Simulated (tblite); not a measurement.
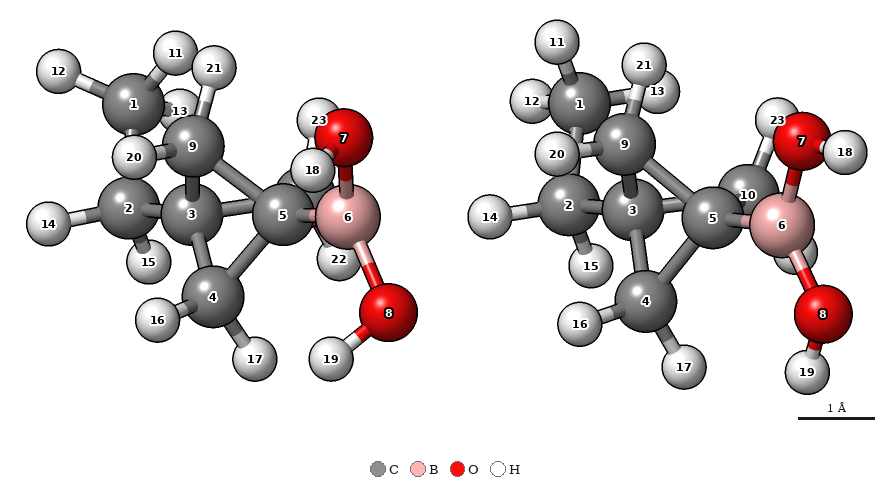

Two geometries of C7H13BO2, drawn at one scale. One is the start of a relaxation, the other its converged end. Style: ball-and-stick. Shown from a free direction.

Computed with GFN2-xTB geometry optimisation, gas phase in tblite 0.8.0. 

Q: Which geometry has the lower energy?

A: The right one is the relaxed one. The energy falls by 262.4 kJ/mol in 99 geometry steps. The atom that moves furthest after the best rigid fit is H18 (1.18 Å). Largest moves by element: H 1.18 Å, B 0.34 Å, C 0.27 Å, O 0.21 Å. Among the contacts that change: C5–B6 1.444 → 1.584 Å, B6–O7 1.482 → 1.347 Å, B6–O8 1.484 → 1.364 Å, C2–C3 1.395 → 1.508 Å. Bond angles that change, for instance: C3–C10–H22 107.8° → 117.0°, B6–O7–H18 106.0° → 114.0°, O7–B6–O8 110.8° → 118.2°. Among other motions, torsion angles change about B6–O8 by about 65°, B6–O7 by about 60°, C1–C2 by about 50°.

Run time: the GFN2-xTB geometry optimisation behind this (23 atoms in its input) needed 0.86 s on one thread of Arm Neoverse V1, with a peak memory of 0.18 GiB. The host was shared with other jobs.
